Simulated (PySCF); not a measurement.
Run report: C6H14Si, NMR shielding calculation

C6H14Si, computed with GIAO PBE0/pcSseg-1 NMR shielding, non-relativistic, gas phase (PySCF 2.14.0).

The geometry comes from this level: GFN2-xTB, NEB image 0 of 0 to 8. It belongs to a series of runs on one base structure; here: NEB image 0 of 0 to 8. Figures and captions count atoms from 1; the log counts them from 0 in places.

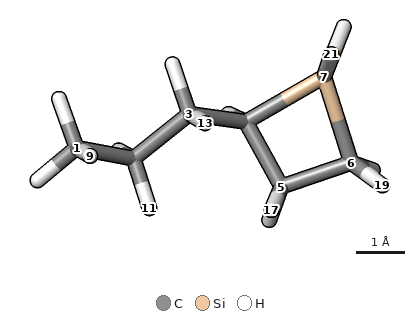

Fig. 1: The structure as given in the input (stick view, seen at a tilt; atoms are numbered from 1 in the order of the input).

Key numbers:

- outcome: converged
- total energy: −526.079705 hartree
- HOMO: −7.42 eV
- LUMO: 0.42 eV
- dipole moment: 0.24 D
- isotropic shielding, C: 143.7 to 180.7 ppm
- isotropic shielding, Si: 378.4 ppm
- isotropic shielding, H: 26.9 to 30.9 ppm
- hardware: 1 CPU thread, shared host
- wall time: 1.7 min
- peak memory: 0.88 GiB

Input:
```
{"job": {"kind": "nmr", "xc": "PBE0", "basis": "pcSseg-1", "pop": false}, "charge": 0, "multiplicity": 1}
C      3.116900     0.352700     0.380500
C      1.824000     0.049400    -0.367000
C      0.666000    -0.228100     0.591400
C     -0.622400    -0.590600    -0.133600
C     -1.265200     0.544000    -0.962700
C     -2.743000     0.358800    -0.562100
Si    -2.244100    -0.800300     0.872000
H      3.404300    -0.494100     1.000800
H      2.991500     1.220500     1.025100
H      3.925900     0.557700    -0.317300
H      1.568400     0.894800    -1.009200
H      1.973300    -0.820800    -1.011100
H      0.497600     0.655000     1.213300
H      0.945500    -1.049500     1.257200
H     -0.423400    -1.453800    -0.774700
H     -1.087300     0.464600    -2.035200
H     -0.897000     1.514500    -0.630800
H     -3.315700    -0.134400    -1.345600
H     -3.254600     1.288500    -0.323700
H     -2.843500    -2.133100     0.935000
H     -2.226300    -0.178800     2.197200
```

The first line tells a small driver script what to run in PySCF; the rest is the geometry in Å.

Launch command:
```bash
OMP_NUM_THREADS=1 python <driver script> task.json out
```

What the program printed:
```
coarse grid: 16824 points
cycle   1  E = -525.9685644146  dE =  5.465e-01  |g| = 4.913e-01  |ddm| = 3.920e+00
cycle   2  E = -525.9287240572  dE =  3.984e-02  |g| = 6.262e-01  |ddm| = 1.096e+00
cycle   3  E = -526.0358119723  dE = -1.071e-01  |g| = 4.997e-02  |ddm| = 6.852e-01
cycle   4  E = -526.0362887454  dE = -4.768e-04  |g| = 2.707e-02  |ddm| = 7.619e-02
cycle   5  E = -526.0364689144  dE = -1.802e-04  |g| = 4.243e-03  |ddm| = 2.669e-02
cycle   6  E = -526.0364730831  dE = -4.169e-06  |g| = 1.058e-03  |ddm| = 4.998e-03
final grid: 154384 points
cycle   7  E = -526.0796823858  dE = -4.487e-05  |g| = 9.174e-03  |ddm| = 3.107e-02
cycle   8  E = -526.0796693896  dE =  1.300e-05  |g| = 1.151e-02  |ddm| = 1.911e-02
cycle   9  E = -526.0797047067  dE = -3.532e-05  |g| = 7.171e-04  |ddm| = 1.126e-02
cycle  10  E = -526.0797048230  dE = -1.163e-07  |g| = 2.595e-04  |ddm| = 9.876e-04
cycle  11  E = -526.0797048393  dE = -1.633e-08  |g| = 4.367e-05  |ddm| = 2.427e-04
cycle  12  E = -526.0797048397  dE = -4.364e-10  |g| = 1.415e-05  |ddm| = 6.939e-05
```

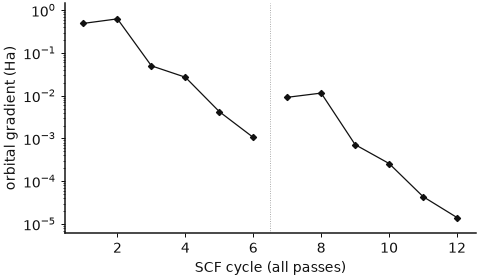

Fig. 2: Convergence of the self-consistent field: orbital gradient against the SCF cycle. The dotted line marks the change from a coarse to the final integration grid. The first 6 cycles use a coarse grid, the final grid takes over at cycle 7, and the field converges after 12 cycles in all.

```
converged SCF energy = -526.0797048397

GIAO shielding tensors (ppm)
atom      isotropic    diamagn.    paramagn.     s11        s22        s33       span
  0 C      169.715     244.863     -75.149    158.260    162.950    187.935     29.675
  1 C      158.982     248.337     -89.356    140.881    164.184    171.881     31.000
  2 C      143.715     247.793    -104.078    127.906    137.003    166.236     38.331
  3 C      156.449     250.634     -94.186    134.018    162.940    172.389     38.371
  4 C      156.300     249.882     -93.582    141.160    149.974    177.767     36.606
  5 C      180.694     253.988     -73.294    162.744    177.445    201.893     39.148
  6 Si     378.412     880.783    -502.372    340.885    367.210    427.140     86.254
  7 H       30.814      28.668       2.146     26.670     28.993     36.778     10.107
  8 H       30.874      29.119       1.755     26.524     29.345     36.754     10.230
  9 H       30.483      27.138       3.345     25.751     27.657     38.041     12.290
 10 H       30.279      33.012      -2.733     25.098     31.998     33.740      8.642
 11 H       30.798      32.495      -1.698     25.568     31.139     35.685     10.116
 12 H       30.383      33.895      -3.512     25.945     31.744     33.461      7.516
 13 H       30.337      33.170      -2.833     25.423     30.737     34.850      9.427
 14 H       29.847      33.699      -3.852     26.412     30.286     32.843      6.431
 15 H       29.162      32.398      -3.236     24.326     28.486     34.674     10.348
 16 H       29.930      33.525      -3.595     25.563     30.964     33.263      7.699
 17 H       30.252      29.969       0.283     26.605     27.531     36.619     10.014
 18 H       30.458      29.741       0.717     26.127     27.354     37.892     11.765
 19 H       26.908      29.754      -2.846     24.173     24.254     32.298      8.125
 20 H       27.158      29.935      -2.778     24.623     25.608     31.243      6.620
```

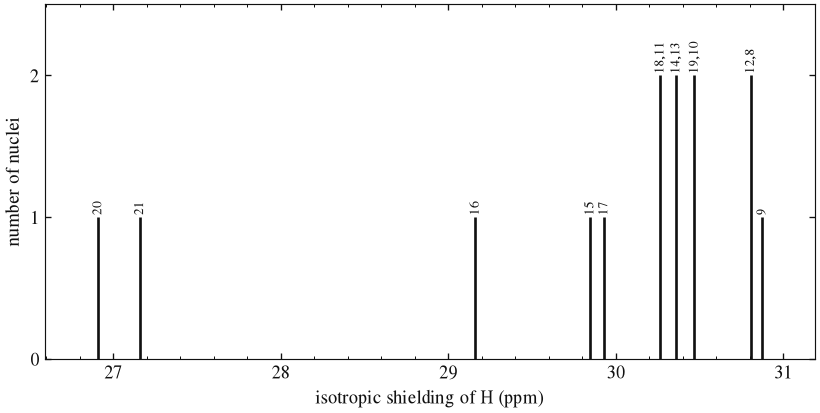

Fig. 3: Isotropic shieldings of the hydrogen nuclei in this fixed geometry, labelled by atom number; shielding grows to the right, so chemical shift grows to the left. The least shielded is H20 (26.9 ppm), the most shielded H9 (30.9 ppm).

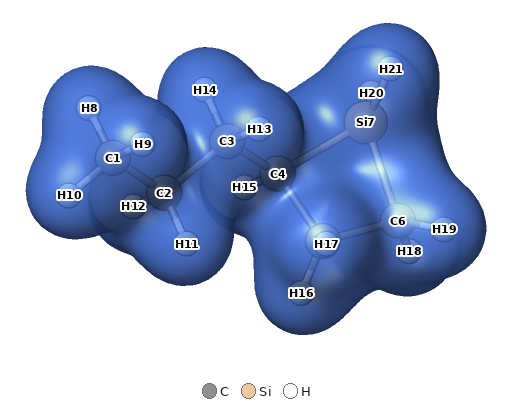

Fig. 4: Isosurface of the total electron density at 0.1 e/Å³ (blue), seen at a tilt. At this value the surface is in one piece. On the grid the lowest density along these lines, outside the cores, is 1.6 e/Å³ (C–C, 1.52 Å), 0.75 e/Å³ (C–Si, 1.91 Å), 1.8 e/Å³ (C–H, 1.09 Å) and 0.8 e/Å³ (Si–H, 1.46 Å).

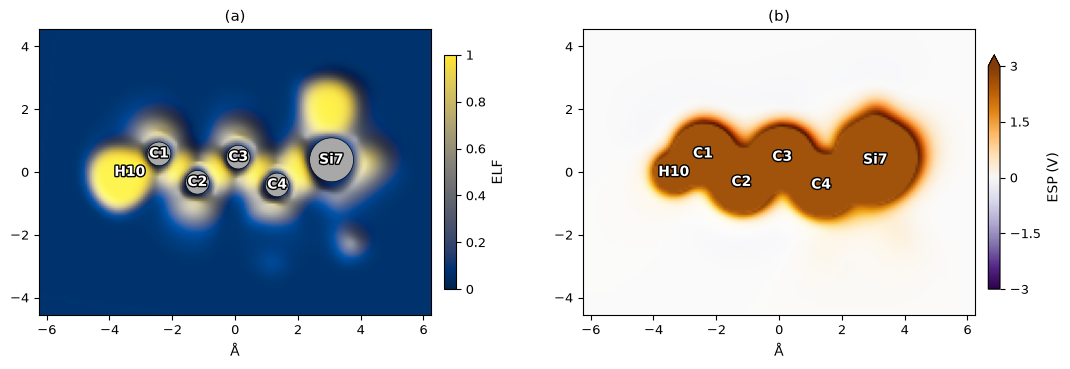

Fig. 5: (a) ELF; (b) electrostatic potential on the plane of atoms C2, C3 and C4. Grey discs, where drawn, cover atomic cores. The section cuts through C, Si and H sites. C–C (1.52 Å): the ELF peaks at about 0.95 between the atoms, which marks localised, shared-pair bonding. C–Si (1.92 Å): the ELF peaks at about 0.95 between the atoms, which marks a shared electron pair. The potential has no marked negative region in this plane.

Hardware: one thread of Intel Xeon at 2.5 GHz. The machine was shared with other jobs.
